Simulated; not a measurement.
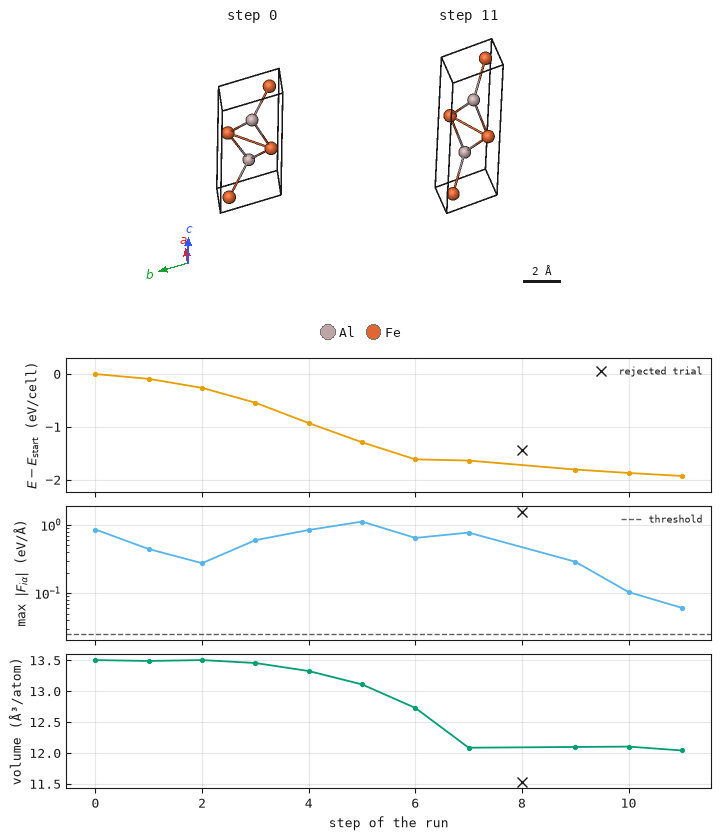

First and last geometry of a relaxation of crystalline AlFe2 (a generated structure, set up in P1) (coarse preliminary run), with the history of the run. The picture is a ball-and-stick view of the cell of the calculation, reduced to other axes, seen from a free direction. Lengths and directions refer to the drawn axes.

These are results of an electronic-structure code, DFT PBE, scalar-relativistic, plane waves, PAW, not measurements. (plane-wave cutoff 420 eV; k-point mesh 6 × 6 × 4; occupations gaussian; smearing width 0.2 eV; collinear spin; cell and atoms relaxed; force threshold 0.025 eV/Å; at most 60 steps)

Q: What do the curves and the structures tell?

A: The run was cut off at its time limit before the relaxation converged, so the last structure is only a point on the way. The largest move relative to the cell is that of an Al atom, 0.10 Å along [0 3 −2]. By element the largest moves are Al 0.10 Å, Fe 0.09 Å. The volume changes by −10.8 %, with a 3.516 → 3.134 Å (−10.9 %), b 3.547 → 2.951 Å (−16.8 %), c 7.019 → 8.248 Å (+17.5 %), α 96.9° → 108.6°, β 104.1° → 92.1°, γ 103.6° → 90.1°. Among the contacts that change: Fe–Fe 3.671 → 2.552 Å, Fe–Fe 3.589 → 2.547 Å, Al–Fe 3.517 → 2.595 Å, Al–Fe 3.492 → 2.600 Å. New bonds form, among them: Fe–Fe (3.59 → 2.55 Å), Fe–Fe (3.67 → 2.55 Å). The space group (tolerance 0.01 Å) goes from P1 (No. 1) to P-1 (No. 2). The energy falls by 1.925 eV per cell of the calculation in 10 accepted moves (11 points after the start). Largest force component: 0.86 eV/Å at the start, 0.061 eV/Å at the end. Pressure: 1.35 GPa at the start and −0.48 GPa at the end. The line search rejected the trial step at point 8 of the run.

| step | E − E(0), meV/atom | largest force component, eV/Å | pressure, GPa | volume, Å³/atom | note |
| --- | --- | --- | --- | --- | --- |
| 0 | 0.00 | 0.8570 | 1.35 | 13.505 |  |
| 1 | -15.13 | 0.4429 | 0.98 | 13.492 |  |
| 2 | -43.53 | 0.2753 | -0.42 | 13.506 |  |
| 3 | -90.32 | 0.5985 | -2.14 | 13.458 |  |
| 4 | -154.39 | 0.8437 | -4.20 | 13.329 |  |
| 5 | -214.92 | 1.1196 | -6.29 | 13.112 |  |
| 6 | -268.63 | 0.6456 | -7.17 | 12.731 |  |
| 7 | -272.40 | 0.7727 | -2.64 | 12.087 |  |
| 8 | -238.04 | 1.5498 | 11.70 | 11.527 | rejected |
| 9 | -300.75 | 0.2891 | -0.60 | 12.099 |  |
| 10 | -311.55 | 0.1037 | -0.51 | 12.105 |  |
| 11 | -320.88 | 0.0609 | -0.48 | 12.042 |  |

The PBE cell relaxation behind this (6 atoms in its input) was stopped at its time limit after 9.4 min of wall time on one thread of Intel Xeon Platinum 8581C (Emerald Rapids), with a peak memory of 0.68 GiB. The command was `dft run input.yaml --threads 1 --pin off --max-ram 2560MiB --backend cpu --events-out ev --progress --plain --runs-dir out`. The host was shared, so the time is rough. The program was a development build.
